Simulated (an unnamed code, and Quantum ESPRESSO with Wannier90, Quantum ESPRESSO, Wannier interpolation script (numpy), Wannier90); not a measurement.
# honeycomb sheet of As: Hall conductivities by two programs

Aim: run one cell of honeycomb sheet of As through two programs and see how far the Hall conductivities agree.

Method: PBE, plane waves, spinors with spin–orbit coupling; Wannier interpolation on the unnamed code's states, and Quantum ESPRESSO with Wannier90.

### 1. The structure

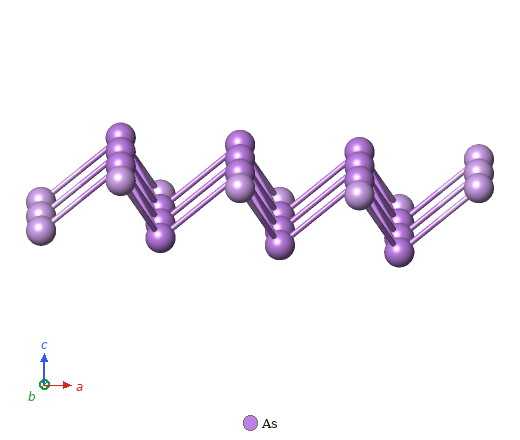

The starting structure, seen nearly edge on (arsenic purple). 3×3×1 cells are drawn. Some periodic images of atoms are drawn too.

The cell holds 2 atoms: 2 As. Its edges and angles: a = 3.200 Å, b = 3.200 Å, c = 14.500 Å, α = 90.0°, β = 90.0°, γ = 120.0°. own sheet built from covalent radii, 13 A of vacuum; start for a relaxation. Vacuum lies along c.

 

### 2. Coarse relaxation

The built sheet is only a guess, so atoms and in-plane cell are relaxed first, cheaply: no spin–orbit coupling and a coarse mesh. The height of the cell is held.

input.yaml

```yaml
crystal:
  lattice:
    - [3.2005, 0.0, 0.0]
    - [-1.60025, 2.771714, 0.0]
    - [0.0, 0.0, 14.5]
  atoms:
    - { symbol: As, position: [0.33333333, 0.66666667, 0.55172414] }
    - { symbol: As, position: [0.66666667, 0.33333333, 0.44827586] }
kpoints:
  mp_grid: { grid: [6, 6, 1] }
scf:
  occupations: { method: fermi_dirac, width: 0.05 }
  max_iter: 100
hamiltonian:
  xc: pbe
relax:
  adjacent_minimum: "off"
  f_tol: 0.05
  max_steps: 40
  cell: { fix: [c, alpha, beta] }
```

Launch:

```sh
> dft run input.yaml --threads 4 --pin off --max-ram 10240MiB --backend cpu --events-out ev --progress --plain --runs-dir out
```

Numbers of over 12 decimals in the logs are rounded to 6 here.

Output:

```text
Engine: dft, aarch64-unknown-linux-gnu
Pseudopotentials: kind: paw
Pseudopotential: As, paw, valence charge 15, recommended cutoff 420 eV (normal), As.paw
Functional definition: PBE
  parameter kappa = 0.804
  parameter beta = 0.066725
  exchange = pbe_x(kappa = kappa, mu = beta*pi^2/3)
  correlation = pbe_c(beta = beta)
Crystal: 2 atoms, lattice volume = 128.628 Å³
[...]
P = ⅓ Tr σ = -0.0194 GPa (-0.194 kbar)
--- Relaxed structure (7 steps of the walk, 7 accepted, 2 SCFs on fresh bases) ---
  F+E_penalty+E_count = -9712.24607615 eV   max|allowed force component| = 7.747e-3 eV/Å   (the final SCF, on the basis selected at the relaxed cell)
  cell:  # Å, volume = 164.2214 Å³
    - [3.616310, 0, 0]
    - [-1.808155, 3.131816, 0]
    - [0, 0, 14.5]
  atoms:
    - { symbol: As, position: [0.333333, 0.666667, 0.547758] }
    - { symbol: As, position: [0.666667, 0.333333, 0.452242] }
[key lines of the parts left out:]
SCF converged after 5 iterations
Free energy (F): -9712.246076 eV
Fermi energy:    -0.631371 eV
```

Elapsed: 3 s, on 4 threads of Arm Neoverse V2, shared host; peak memory 0.39 GiB; 8.7 s of CPU time.

Relaxation path:

```csv
step,energy less that of the first step (eV),largest force component (eV/Å),pressure (GPa),volume (Å³)
1,0.0000,0.9116,5.31,128.63
2,-0.4264,0.3329,2.50,141.57
3,-0.6268,0.8624,1.56,155.04
4,-0.6754,0.3155,0.53,160.03
5,-0.6804,0.2218,0.06,163.87
6,-0.6828,0.0176,0.00,162.91
7*,-0.6923,0.0160,0.10,162.91
8,-0.6927,0.0077,-0.02,164.22
9*,-0.6927,0.0077,-0.02,164.22
```

Relaxation steps marked * repeat the geometry before them on a plane-wave basis chosen anew for their cell, so energy and pressure can jump there.

Forces are held to the 12 operations that the run works with; a distortion that breaks them can't arise in this run.

```csv
cell as run,before,after,change
a (Å),3.200,3.616,+13.0 %
b (Å),3.200,3.616,+13.0 %
```

The atoms that moved most (Å, along periodic axes as changes of fractional coordinates times the final cell, across vacuum about the mean position):

```csv
atom,dx,dy,dz,length
As1,0.000,0.000,-0.058,0.058
As2,0.000,0.000,0.058,0.058
```

The relaxed structure:

```
As
1.0
     3.61631    0.00000    0.00000
    -1.80815    3.13182    0.00000
     0.00000    0.00000   14.50000
As
2
Cartesian
  0.0000 2.0879 7.9425
  1.8082 1.0439 6.5575
```

### 3. Relaxation

A finer mesh and a tighter force limit carry the relaxation on; a new start also renews the basis for the changed cell.

input.yaml

```yaml
crystal:
  lattice:
    - [3.6163097386, 0.0, 0.0]
    - [-1.8081548693, 3.1318161016, 0.0]
    - [0.0, 0.0, 14.5]
  atoms:
    - { symbol: As, position: [0.3333333333, 0.6666666667, 0.5477579569] }
    - { symbol: As, position: [0.6666666667, 0.3333333333, 0.4522420431] }
kpoints:
  mp_grid: { grid: [8, 8, 1] }
scf:
  occupations: { method: fermi_dirac, width: 0.05 }
  max_iter: 100
hamiltonian:
  xc: pbe
relax:
  adjacent_minimum: "off"
  f_tol: 0.01
  max_steps: 60
  cell: { fix: [c, alpha, beta] }
```

Output:

```text
[...]
Crystal: 2 atoms, lattice volume = 164.221 Å³
Basis set: ecut = 420 eV, 3145 PW (Γ), exchange–correlation on 50×50×200 points (8 copies of the dense FFT grid, shifted against one another)
Bands: 19, of which v1, the nominal top of the filled ones, is band 15 counted from 1 (14 counted from 0)
Symmetry: 12 space group operations
[...]
k-points: 10 of 64
[...]
-0.000000      -0.001385      -0.000000
        0.000000      -0.000000       0.000061
  P = ⅓ Tr σ = -0.0009 GPa (-0.009 kbar)
--- Relaxed structure (4 steps of the walk, 4 accepted, 1 SCFs on fresh bases) ---
[...]
cell:  # Å, volume = 163.3776 Å³
    - [3.607007, 0.0, 0]
    - [-1.803503, 3.123760, 0]
    - [0, 0, 14.5]
  atoms:
    - { symbol: As, position: [0.333333, 0.666667, 0.547928] }
    - { symbol: As, position: [0.666667, 0.333333, 0.452072] }
[key lines of the parts left out:]
SCF converged after 5 iterations
Free energy (F): -9712.264309 eV
Fermi energy:    -0.565768 eV
```

Wall time 1.9 s (4 threads); peak memory 0.4 GiB; 6.3 s of CPU time.

Step by step:

```csv
step,energy less that of the first step (eV),largest force component (eV/Å),pressure (GPa),volume (Å³)
1,0.0000,0.0309,-0.05,164.22
2,-0.0001,0.0865,-0.05,163.12
3,-0.0003,0.0138,-0.02,163.52
4,-0.0004,0.0001,0.00,163.38
5*,-0.0003,0.0001,0.00,163.38
```

Relaxation steps marked * repeat the geometry before them on a plane-wave basis chosen anew for their cell, so energy and pressure can jump there.

Forces are held to the 12 operations that the run works with; a distortion that breaks them can't arise in this run.

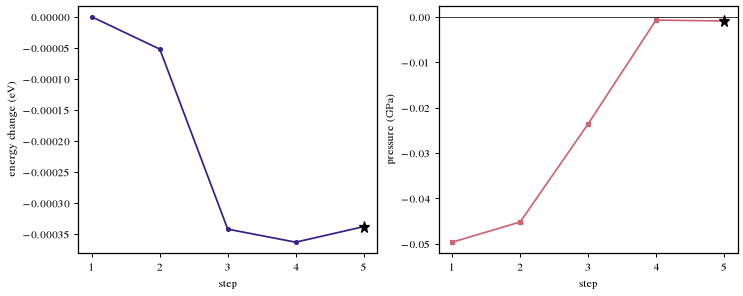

Energy and pressure along the relaxation. Stars mark steps on a basis chosen anew.

```csv
cell as run,before,after,change
a (Å),3.616,3.607,-0.3 %
b (Å),3.616,3.607,-0.3 %
```

Final coordinates:

```cif
data_structure
_symmetry_space_group_name_H-M 'P 1'
_symmetry_Int_Tables_number 1
_cell_length_a 3.6070
_cell_length_b 3.6070
_cell_length_c 14.5000
_cell_angle_alpha 90.000
_cell_angle_beta 90.000
_cell_angle_gamma 120.000
_cell_volume 163.38
loop_
_atom_site_label
_atom_site_type_symbol
_atom_site_fract_x
_atom_site_fract_y
_atom_site_fract_z
_atom_site_occupancy
As1 As 0.33333 0.66667 0.54793 1
As2 As 0.66667 0.33333 0.45207 1
```

### 4. SCF on spinors, the unnamed code

A spin Hall current needs spin–orbit coupling here, so the states are spinors from the start. The run fixes the density and the energy scale for the windows of the Wannier step. A path through the zone is solved too, as a test for the model.

input.yaml

```yaml
crystal:
  lattice:
    - [3.6070069395, 0.0, 0.0]
    - [-1.8035034698, 3.1237596413, 0.0]
    - [0.0, 0.0, 14.5]
  atoms:
    - { symbol: As, position: [0.3333333333, 0.6666666667, 0.5479275589] }
    - { symbol: As, position: [0.6666666667, 0.3333333333, 0.4520724411] }
kpoints:
  mp_grid: { grid: [7, 7, 1] }
  band_path:
    path:
      - [0.0, 0.0, 0.0]
      - [0.5, 0.0, 0.0]
      - [0.3333333333, 0.3333333333, 0.0]
      - [0.0, 0.0, 0.0]
    npoints: 15
scf:
  occupations: { method: fermi_dirac, width: 0.05 }
  n_extra_bands: 8
  max_iter: 120
hamiltonian:
  xc: pbe
magnetization:
  noncollinear: true
  spin_orbit: true
output:
  write_bands: true
  eigenvalues: true
checkpoint:
  write: ck
```

Output:

```text
[...]
non-collinear run that drives no moment, with spin-orbit: no starting moment large enough to seed its density (crystal.atoms[].spin), no starting occupations that ask for one, no magnetisation constraint and no magnetic field, so the semilocal B_xc is pinned to zero
Crystal: 2 atoms, lattice volume = 163.378 Å³
Basis set: ecut = 420 eV, 3133 PW (Γ)
[...]
k-point 0: bands = [... 26 lower, -1.4650, -1.4650, -1.2605, -1.2605, 0.5619, 0.5619, 2.0056, 2.0056, ... 4 higher]
  k-point 1: bands = [... 26 lower, -1.9587, -1.9587, -1.7439, -1.7439, 1.0446, 1.0446, 2.4633, 2.4633, ... 4 higher]
  k-point 2: bands = [... 26 lower, -2.7225, -2.7225, -1.8840, -1.8840, 0.2588, 0.2588, 2.7766, 2.7766, ... 4 higher]
  k-point 7: bands = [... 26 lower, -3.8943, -3.8943, -2.8414, -2.8414, 0.8788, 0.8788, 2.6496, 2.6496, ... 4 higher]
[key lines of the parts left out:]
SCF converged after 7 iterations
Magnetization: |M| = 0.0000 μB,  M = (+0.0000, +0.0000, +0.0000) μB
Free energy (F): -9712.512315 eV
Fermi energy:    -0.545431 eV
```

It took 7.5 s on 4 threads; peak memory 0.7 GiB; 29 s of CPU time.

Read from the output:

- Fermi energy: -0.5454 eV
- gap, the smaller of mesh and path: 1.503 eV

The run, held to time reversal, converged; its Fermi energy lies at -0.55 eV on this program's zero.

### 5. Topological invariants

The run restarts from the converged density, follows the filled states over planes of the zone, and reads parities where the symmetry of the state allows it.

input.yaml, the sections that differ from step 4:

```yaml
kpoints:
  mp_grid: { grid: [7, 7, 1] }
checkpoint:
  read: ck
output:
  topological_invariants: true
# crystal, scf, hamiltonian, magnetization: as in step 4
```

Output:

```text
[...]
Crystal: 2 atoms, lattice volume = 163.378 Å³
Basis set: ecut = 420 eV, 3133 PW (Γ)
Bands: 38, of which v1, the nominal top of the filled ones, is band 30 counted from 1 (29 counted from 0)
Symmetry: 12 space group operations + 12 with time reversal
[...]
k-points: 8 of 49
[...]
--- Topological invariants of the lowest 30 bands, as many as the electrons (of this functional, at the state reached) ---
  two sampled axes: the sheet's index is ν = 0
  bands 30 and 31 are separated throughout the plane, as estimated from the states at the SCF's k-points
  smallest direct gap kept (no minimum is searched for): 1.8224 eV, known to 2.7e-4 eV, at k = (0.0000, 0.0000, 0.0000) in reciprocal vectors
  plane       ν
  k3 = 0      0
[key lines of the parts left out:]
Converged-ψ floor refinement (derivative, response, wavefunction or occupation consumer): ⟨swp⟩=5.4  Hψ=1264  notcnv=0
SCF converged after 2 iterations
Magnetization: |M| = 0.0000 μB,  M = (+0.0000, +0.0000, +0.0000) μB
Free energy (F): -9712.512315 eV
Fermi energy:    -0.545529 eV
```

Wall time 8.5 s (4 threads); peak memory 0.75 GiB; 31 s of CPU time.

Planes of the zone:

```csv
normal,place,result
b3,centre,ν = 0
```

Odd-parity filled bands at the time-reversal-invariant points:

```csv
k,odd bands
"(0.0, 0.0, 0.0)",12
"(0.0, 0.5, 0.0)",16
"(0.5, 0.0, 0.0)",16
"(0.5, 0.5, 0.0)",16
```

The Z₂ index is 0: no edge states are protected by time reversal.

### 6. Overlaps and projections

The dense sums are done on a tight-binding model made from this coarse mesh. The frozen window covers the Fermi energy, where the model has to be best; the outer window reaches high to give the trial orbitals states to project on.

Trial orbitals: As 4s and As 4p (16 spinor functions). The windows are counted from -0.51 eV, midway between the highest filled and the lowest empty state of the run before: outer to 10.0 eV above it, frozen to 2.4 eV.

input.yaml, as its differences from that of step 5:

```diff
@@ -22,2 +22,6 @@
 output:
-  topological_invariants: true
+  wannier:
+    kmesh: [5, 5, 1]
+    projections: [{ species: As, l: s, shell: 4 }, { species: As, l: p, shell: 4 }]
+    seedname: w
+    disentanglement: { window: [-14.98, 9.49], frozen_window: [-14.98, 1.89] }
```

Output:

```text
[...]
Crystal: 2 atoms, lattice volume = 163.378 Å³
Basis set: ecut = 420 eV, 3133 PW (Γ)
Bands: 38, of which v1, the nominal top of the filled ones, is band 30 counted from 1 (29 counted from 0)
Symmetry: 12 space group operations + 12 with time reversal
[...]
k-points: 8 of 49
Projection manifold: j_resolved (fully-relativistic pseudo-atomic orbitals)
[...]
k-point 0: bands = [... 26 lower, -1.4651, -1.4651, -1.2606, -1.2606, 0.5618, 0.5618, 2.0055, 2.0055, ... 4 higher]
  k-point 1: bands = [... 26 lower, -1.9588, -1.9588, -1.7440, -1.7440, 1.0445, 1.0445, 2.4632, 2.4632, ... 4 higher]
  k-point 2: bands = [... 26 lower, -2.7226, -2.7226, -1.8841, -1.8841, 0.2587, 0.2587, 2.7765, 2.7765, ... 4 higher]
  k-point 7: bands = [... 26 lower, -3.8944, -3.8944, -2.8415, -2.8415, 0.8787, 0.8787, 2.6495, 2.6495, ... 4 higher]
[key lines of the parts left out:]
SCF converged after 2 iterations
Magnetization: |M| = 0.0000 μB,  M = (+0.0000, +0.0000, +0.0000) μB
Free energy (F): -9712.512315 eV
Fermi energy:    -0.545529 eV
```

Elapsed: 11 s, on 4 threads; peak memory 0.73 GiB.

The run warns that some states missed the solver's threshold; the test on the path below shows whether that reached the model.

The run wrote the overlaps, projections and energies for the next step.

### 7. Interpolation on dense meshes

The spin Berry curvature peaks sharply where spin–orbit coupling splits states near the Fermi energy, so the sum is repeated on finer meshes, and a temperature smooths the occupation step.

A script picks the subspace from the projections, lowers the spread by a short descent, and takes spin and orbital operators from the orthonormalised projections. Pairs of states closer than 0.02 eV are damped in the spin and orbital sums (the key broadening serves the optics alone). Meshes are rounded to multiples of the Wannier mesh, and the results are averaged over the point group, which imposes its zeros and equalities. The tops of the windows are set anew from the energies on the Wannier mesh. The cell holds 14.5 Å along the normal, vacuum included. Logs give S/cm of that cell; tables and results give the sheet's conductance, and components with a current or field along the normal have no meaning.

berry.in

```
seed = w
model = projections
fermi_energy = -0.50894
temperature = 100
threads = 4
meshes = 50 50 1  110 110 1  170 170 1
reduce_mesh = true
outer_window = -14.98 9.29
frozen_window = -14.98 2.14
subspace_iterations = 15
spread_steps = 150
start = atomic
broadening = 0.1
bands_file = bands.tsv
path = 0 0 0  0.5 0 0  0.33333333 0.33333333 0  0 0 0
check_window = 2.25
```

Launch:

```sh
> python berry.py berry.in
```

Output:

```text
Wannier interpolation of Berry-phase quantities

 bands 52, functions 16, k-points 25 (5 5 1), neighbours 8
 states in the outer window: 30 to 30; frozen: 12 to 14
 subspace: Omega_I = 22.4015 A^2 after 15 iterations; least singular value of the projections 5.54e-01; spread descent 57 steps; share on the trial orbitals 0.9862
 total spread 27.8442 A^2
   n      centre (A)                     spread (A^2)
   1    0.0000    2.1243    7.3827     1.6464
   2    0.0000    2.1243    7.3827     1.6464
   3    1.8035    0.9994    7.1173     1.6464
   4    1.8035    0.9994    7.1173     1.6464
   5    0.0000    2.5779    8.3417     1.5574
   6    0.0000    2.5779    8.3417     1.5574
[...]
sums are averaged over 24 operations of the point group (12 with time reversal)

 bands on the path within 2.25 eV of the Fermi level: miss against the run's own, r.m.s. 46.8 meV, largest 170 meV (392 levels)
 model ready after 1 s

 anomalous Hall conductivity at the Fermi level (S/cm)
   mesh            T = 0: yz          zx          xy    |  T: yz          zx          xy       seconds   points summed
   50   50    1          0.0         0.0         0.0  |         0.0         0.0         0.0       0.4      2500
  110  110    1          0.0         0.0         0.0  |         0.0         0.0         0.0       0.2      1300
  170  170    1          0.0         0.0         0.0  |         0.0         0.0         0.0       0.4      2850
 mesh 50 50 1: spin Hall z:xy x:yz y:zx       3.2       1.1       1.2; orbital       0.1       7.4      19.7; Nernst   0.000   0.000   0.000
 mesh 110 110 1: spin Hall z:xy x:yz y:zx       3.1       1.1       1.2; orbital       1.6       7.5      19.7; Nernst   0.000   0.000   0.000
 mesh 170 170 1: spin Hall z:xy x:yz y:zx       3.1       1.1       1.2; orbital       1.7       7.5      19.7; Nernst   0.000   0.000   0.000
 largest part removed by the averaging on the shifted mesh 50 50 1 (noise of model and mesh): ahc 0, shc 0, ohc 14

 at the Fermi level, T = 100 K: states below 10.000, density of states 0.000 /eV a cell
[...]
plasma energies xx yy zz (eV):    0.000    0.000    0.000
[...]
spin Hall conductivity ((hbar/e) S/cm); rows current, columns field
   x         0.1        0.0        0.0
             0.0       -0.1        1.1
             0.0       -1.2        0.0
   y         0.0       -0.1       -1.1
            -0.1        0.0        0.0
             1.2        0.0        0.0
   z         0.0        3.1        0.0
            -3.1        0.0        0.0
             0.0        0.0        0.0
 orbital (atom-centred) Hall conductivity ((hbar/e) S/cm); rows current, columns field
   x       -47.6        0.0        0.0
             0.0       47.6        7.5
             0.0      -19.7        0.0
   y         0.0       47.6       -7.5
            47.6        0.0        0.0
            19.7        0.0        0.0
   z         0.0        1.7        0.0
            -1.7        0.0        0.0
             0.0        0.0        0.0
[...]
done after 2 s
```

Run time: 1.9 s. Hardware: 4 threads; peak memory 0.11 GiB; 4.7 s of CPU time.

The model follows the run's bands within 2.25 eV of the Fermi energy to 47 meV r.m.s. and 170 meV at worst, inside the 50 and 400 meV that were set as limits.

On the meshes from coarse to fine the spin Hall component z:xy at 100 K reads 0.012, 0.012 and 0.012 (hbar/e) e²/h. The value is small.

T = 100 K, mesh [170, 170, 1]. The spin Hall conductivity, z:xy by shift of the Fermi energy, zero at the neutral filling:

```csv
shift of the Fermi energy (eV),"spin Hall conductivity, z:xy ((hbar/e) e²/h)"
-1.4,1.38
-1.2,0.731
-1.0,0.753
-0.8,0.091
-0.6,0.012
-0.4,0.012
-0.2,0.012
0.0,0.012
0.2,0.012
0.4,0.012
0.6,0.012
0.8,0.015
1.0,0.02
1.2,0.0270
1.4,0.0430
```

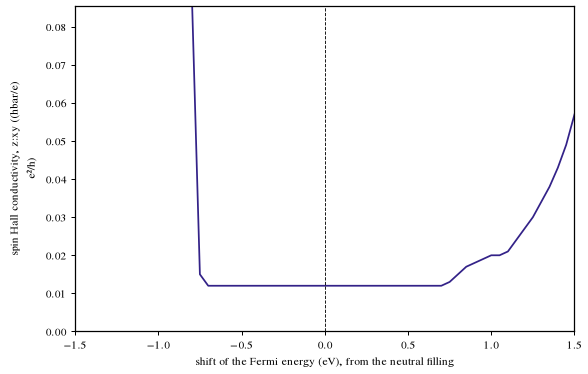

Spin Hall conductivity, z:xy, plotted against shift of the Fermi energy.

### 8. SCF on spinors, Quantum ESPRESSO

The second program starts from the same cell.

scf.in

```
&control
  calculation = 'scf', prefix = 'w', outdir = './tmp', pseudo_dir = './pseudo'
/
&system
  ibrav = 0, nat = 2, ntyp = 1
  ecutwfc = 71
  occupations = 'smearing', smearing = 'fd', degauss = 0.003675
  nbnd = 39
  noncolin = .true., lspinorb = .true.
/
&electrons
  conv_thr = 1e-09, mixing_beta = 0.4, mixing_mode = 'plain', electron_maxstep = 100
/
CELL_PARAMETERS angstrom
 3.60700694 0.00000000 0.00000000
 -1.80350347 3.12375964 0.00000000
 0.00000000 0.00000000 14.50000000
ATOMIC_SPECIES
 As 1.0 As.upf
ATOMIC_POSITIONS crystal
 As 0.33333333 0.66666667 0.54792756
 As 0.66666667 0.33333333 0.45207244
K_POINTS automatic
 7 7 1 0 0 0
```

Launch:

```sh
> OMP_NUM_THREADS=1 mpirun -n 4 pw.x -nk 4 -in scf.in > scf.out
```

Output:

```text
[excerpt: banner, timings and solver notes left out]
Program PWSCF v.7.5 starts
     bravais-lattice index     =            0
     lattice parameter (alat)  =       6.8163  a.u.
     unit-cell volume          =    1102.5269 (a.u.)^3
     number of atoms/cell      =            2
     number of atomic types    =            1
     number of electrons       =        30.00
     number of Kohn-Sham states=           39
[...]
Called by electrons:
     Called by c_bands:
     Called by *egterg:
     Called by h_psi:
     General routines
     Parallel routines
=------------------------------------------------------------------------------=
   JOB DONE.
=------------------------------------------------------------------------------=
=------------------------------------------------------------------------------=
   JOB DONE.
=------------------------------------------------------------------------------=
[key lines of the parts left out:]
!    total energy              =    -424.15318993 Ry
the Fermi energy is    -0.4750 ev
convergence has been achieved in   9 iterations
```

Numbers from this step:

```
Fermi energy : -0.475 eV
```

The run, held to time reversal, converged; its Fermi energy lies at -0.47 eV on this program's zero.

[end of part 1 of 2]

[Logs and program files are shortened in this print: banners, set-up blocks, solver, clock and traceback lines can be left out without a mark of their own.]

[Logs are printed without paths, hosts, clocks, repeated set-up lines and the standing remarks that a program may print on its own settings, such as how far it seeks lower states.]

[Hosts, paths, dates, database ids (printed as entryN), source tags and the programs' standing remarks are cut or masked in the printed files.]

[Where a cell is said to come from a database of computed structures, the database is the Materials Project.]

[Lattice constants of own cells that a recipe calls measured were typed without a cited source.]
